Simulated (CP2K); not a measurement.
# AM1 run of C2H5BrSi (SMILES C=C[SiH2]Br)

Aim: the energy difference between two shapes of C2H5BrSi at AM1, from 2 runs. 

The results are computed with CP2K 2026.2.

1 further run of the same task is left out (set aside as unsound or not needed).

## Step 1: The molecule

The species is C2H5BrSi (9 atoms), meant as a singlet with charge 0. SMILES: `C=C[SiH2]Br`. The coordinates come from a PBE0-D4/def2-TZVP relaxation. This is one conformer, not always the lowest.

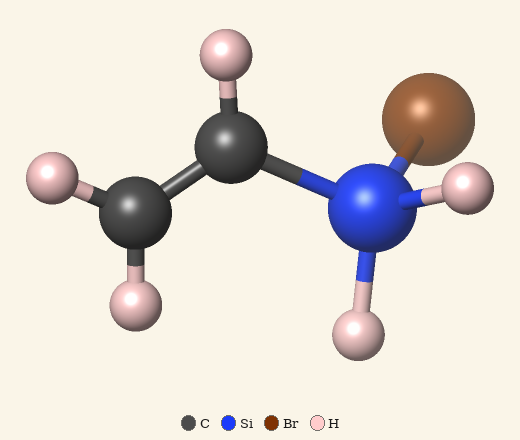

Viewed from a chosen angle; carbon dark grey, silicon blue, bromine brown, hydrogen pink.

## Step 2: Energy and gradient at AM1

molecule.xyz

```xyz
9

C     -0.405800     1.503800    -0.203200
C      0.453600     0.497400    -0.339700
Si     0.141700    -1.157500     0.421400
Br    -0.025700    -2.710900    -1.167900
H     -1.333400     1.391900     0.351400
H     -0.224600     2.482300    -0.638800
H      1.365200     0.657100    -0.912000
H      1.255000    -1.586100     1.301400
H     -1.137400    -1.124500     1.170100
```

molecule.inp

```
&GLOBAL
  PROJECT_NAME molecule
  RUN_TYPE ENERGY_FORCE
  PRINT_LEVEL MEDIUM
&END
&FORCE_EVAL
  METHOD QUICKSTEP
  &DFT
    &QS
      METHOD AM1
      EPS_DEFAULT 1.0E-10
      &SE
        &COULOMB
          CUTOFF [angstrom] 50
          RC_RANGE [angstrom] 0
        &END
        &EXCHANGE
          CUTOFF [angstrom] 50
          RC_RANGE [angstrom] 0
        &END
      &END
    &END
    ! no periodic images
    &POISSON
      PERIODIC NONE
      POISSON_SOLVER ANALYTIC
    &END
    ! SCF settings
    &SCF
      SCF_GUESS ATOMIC
      EPS_SCF 1.0E-06
      MAX_SCF 50
      &OT
        MINIMIZER DIIS
        PRECONDITIONER FULL_ALL
      &END
      &OUTER_SCF
        EPS_SCF 1.0E-06
        MAX_SCF 5
      &END
    &END
    &PRINT
      &MOMENTS
        PERIODIC F
        REFERENCE COM
        MAX_MOMENT 1
      &END
      &MO_CUBES
        NLUMO 3
        NHOMO -1
        WRITE_CUBE F
      &END
      &HIRSHFELD OFF
      &END
    &END
  &END
  &SUBSYS
    ! box in angstrom
    &CELL
      ABC 18.7 21.2 18.5
      PERIODIC NONE
    &END
    &TOPOLOGY
      COORD_FILE_NAME molecule.xyz
      COORD_FILE_FORMAT XYZ
      &CENTER_COORDINATES
      &END
    &END
  &END
  &PRINT
    &FORCES ON
    &END
  &END
&END
```

Launch:

```sh
OMP_NUM_THREADS=1 cp2k.psmp molecule.inp > molecule.out
```

Output:

```text
CP2K| version string:                                       CP2K version 2026.2
[...]
 GLOBAL| Method name                                                        CP2K
[...]
 GLOBAL| Run type                                                   ENERGY_FORCE
[...]
                             - Atoms:                                          9
[...]
                             - Spherical basis functions:                     21
[...]
 Number of electrons:                                                         24
[...]
     1 OT DIIS     0.15E+00    0.0     0.36683611       -23.5212103476 -2.35E+01
[...]
     8 OT DIIS     0.15E+00    0.0     0.00000054       -28.0241995737 -2.56E-10
  *** SCF run converged in     8 steps ***
  Core-core repulsion energy [eV]:                           1237.53230722091553
  Core Hamiltonian energy [eV]:                             -1207.37777587087908
  Two-electron integral energy [eV]:                        -1585.46356644494608
  Electronic energy [eV]:                                   -2000.10955909335235
  Total energy [eV]:                                         -762.57725187243670
  Atomic reference energy [eV]:                               761.90722921463794
  Heat of formation [kcal/mol]:                               -15.45109077280957
[...]
 SE_DIPOLE| Moment [Debye]          0.03798811      -2.00250570      -1.37892024
 SE_DIPOLE| Derivative [a.u.]       0.00000000       0.00000000       0.00000000
 *** WARNING in qs_scf_post_se.F:140 :: Printing of MO cube files not ***
 *** implemented for Semi-Empirical method.                           ***
 ENERGY| Total FORCE_EVAL ( QS ) energy [hartree]            -28.024199573711492
 FORCES| Atomic forces [hartree/bohr]
 FORCES|   Atom     x               y               z               |f|
 FORCES|      1  8.95997924E-03 -1.30615117E-02 -6.31757678E-04   1.58519220E-02
 FORCES|      2 -1.18686083E-02 -1.59734072E-02  1.51502448E-02   2.50108680E-02
 FORCES|      3  4.02023300E-03  2.18937339E-02 -2.10289660E-03   2.23588916E-02
 FORCES|      4 -1.09682484E-03 -6.16317183E-03 -6.46882251E-03   9.00185405E-03
 FORCES|      5 -8.91458740E-03  1.48059872E-03  4.60857648E-03   1.01440139E-02
 FORCES|      6 -8.02980237E-05  9.26178561E-03 -3.47867699E-03   9.89385234E-03
 FORCES|      7  7.70320437E-03 -2.07566392E-03 -3.51933843E-03   8.71971796E-03
 FORCES|      8 -5.07826718E-03  4.22180752E-03 -2.07652586E-03   6.92274627E-03
 FORCES|      9  6.35516909E-03  4.15828819E-04 -1.48080324E-03   6.53864405E-03
 FORCES| Sum     3.59087760E-16  2.77555756E-17  4.85722573E-17
 FORCES| Total atomic force                                       3.63419393E-16
[...]
```

It took 0.77 s on 1 thread of Arm Neoverse V1, shared host.

## Step 3: The distorted shape, same level

molecule.xyz

```xyz
9

C     -0.358509     1.577567    -0.272737
C      0.479777     0.348075    -0.403294
Si     0.201793    -1.231358     0.424035
Br     0.010671    -2.860986    -1.186909
H     -1.326570     1.302313     0.403890
H     -0.180439     2.306936    -0.750967
H      1.238042     0.706193    -0.875988
H      1.331462    -1.640473     1.263360
H     -1.080673    -1.079517     1.257723
```

mol.inp

```
&GLOBAL
 PROJECT mol
 RUN_TYPE ENERGY_FORCE
 PRINT_LEVEL MEDIUM
&END GLOBAL

&FORCE_EVAL
 METHOD QS
 &DFT
  ! Quickstep
  &QS
   METHOD AM1
   EPS_DEFAULT 1.0E-10
   &SE
    &COULOMB
     CUTOFF [angstrom] 50
     RC_RANGE [angstrom] 0
    &END COULOMB
    &EXCHANGE
     CUTOFF [angstrom] 50
     RC_RANGE [angstrom] 0
    &END EXCHANGE
   &END SE
  &END QS
  ! isolated system
  &POISSON
   PERIODIC NONE
   POISSON_SOLVER ANALYTIC
  &END POISSON
  ! SCF settings
  &SCF
   SCF_GUESS ATOMIC
   EPS_SCF 1.0E-06
   MAX_SCF 50
   &OT
    MINIMIZER DIIS
    PRECONDITIONER FULL_ALL
   &END OT
   &OUTER_SCF
    EPS_SCF 1.0E-06
    MAX_SCF 5
   &END OUTER_SCF
  &END SCF
  &PRINT
   &MOMENTS
    PERIODIC F
    REFERENCE COM
    MAX_MOMENT 1
   &END MOMENTS
   &MO_CUBES
    NLUMO 3
    NHOMO -1
    WRITE_CUBE F
   &END MO_CUBES
   &HIRSHFELD OFF
   &END HIRSHFELD
  &END PRINT
 &END DFT
 ! structure
 &SUBSYS
  ! vacuum box
  &CELL
   ABC 18.7 21.2 18.5
   PERIODIC NONE
  &END CELL
  &TOPOLOGY
   COORD_FILE_NAME molecule.xyz
   COORD_FILE_FORMAT XYZ
   &CENTER_COORDINATES
   &END CENTER_COORDINATES
  &END TOPOLOGY
 &END SUBSYS
 &PRINT
  &FORCES ON
  &END FORCES
 &END PRINT
&END FORCE_EVAL
```

Launch:

```sh
OMP_NUM_THREADS=1 cp2k.psmp -i mol.inp > mol.out 2>&1
```

Output:

```text
CP2K| version string:                                       CP2K version 2026.2
[...]
 GLOBAL| Method name                                                        CP2K
[...]
 GLOBAL| Run type                                                   ENERGY_FORCE
[...]
                             - Atoms:                                          9
[...]
                             - Spherical basis functions:                     21
[...]
 Number of electrons:                                                         24
[...]
     1 OT DIIS     0.15E+00    0.0     0.37122687       -23.5313358947 -2.35E+01
[...]
     8 OT DIIS     0.15E+00    0.0     0.00000051       -27.9268192648 -2.78E-10
  *** SCF run converged in     8 steps ***
  Core-core repulsion energy [eV]:                           1221.97948910485798
  Core Hamiltonian energy [eV]:                             -1207.05744803113475
  Two-electron integral energy [eV]:                        -1549.69887996222496
  Electronic energy [eV]:                                   -1981.90688801224724
  Total energy [eV]:                                         -759.92739890738926
  Atomic reference energy [eV]:                               761.90722921463794
  Heat of formation [kcal/mol]:                                45.65597511666784
[...]
 SE_DIPOLE| Moment [Debye]          0.21993091      -2.21374597      -1.63182988
 SE_DIPOLE| Derivative [a.u.]       0.00000000       0.00000000       0.00000000
 *** WARNING in qs_scf_post_se.F:140 :: Printing of MO cube files not ***
 *** implemented for Semi-Empirical method.                           ***
 ENERGY| Total FORCE_EVAL ( QS ) energy [hartree]            -27.926819264827362
 FORCES| Atomic forces [hartree/bohr]
 FORCES|   Atom     x               y               z               |f|
 FORCES|      1 -2.27952257E-02 -3.29124320E-01  1.32442330E-01   3.55504446E-01
 FORCES|      2 -1.63093058E-01  8.78037732E-02  8.28956467E-02   2.02929880E-01
 FORCES|      3 -1.50280177E-02  2.00944048E-02 -8.41457277E-03   2.64656656E-02
 FORCES|      4 -1.59110194E-03  4.16569585E-03  5.92534391E-03   7.41581606E-03
 FORCES|      5  4.14993559E-02  2.74343112E-02 -3.30983186E-02   5.97522943E-02
 FORCES|      6  3.46367771E-02  1.77063077E-01 -1.01726159E-01   2.07121344E-01
 FORCES|      7  1.09102977E-01  1.56116493E-02 -6.65169219E-02   1.28731054E-01
 FORCES|      8 -1.76841241E-03  2.14591066E-03  5.76771067E-04   2.83987322E-03
 FORCES|      9  1.90367050E-02 -5.19450217E-03 -1.20841192E-02   2.31388186E-02
 FORCES| Sum     0.00000000E+00  4.57966998E-16  4.16333634E-17
 FORCES| Total atomic force                                       4.59855529E-16
[...]
```

Wall time 0.77 s (1 thread of Arm Neoverse V1, shared host).

## Step 4: Outcome

Level: AM1.

| quantity | value |
| --- | --- |
| first shape: total energy | -28.02420 Eh |
| first shape: dipole moment | 2.43 D |
| first shape: heat of formation at this unrelaxed shape | -15.5 kcal/mol |
| first shape: largest force on an atom | 1.286 eV/Å |
| distorted shape: total energy | -27.92682 Eh |
| distorted shape: dipole moment | 2.76 D |
| distorted shape: heat of formation at this unrelaxed shape | 45.7 kcal/mol |
| distorted shape: largest force on an atom | 18.281 eV/Å |
| energy change with the atoms displaced | 2.650 eV |

In words: With the atoms displaced the energy rises by 2.65 eV (256 kJ/mol). The first shape isn't relaxed at this level, so the change isn't measured from a minimum. The largest force (first shape) is 1.29 eV/Å: the shape isn't a stationary point for this species at this level.
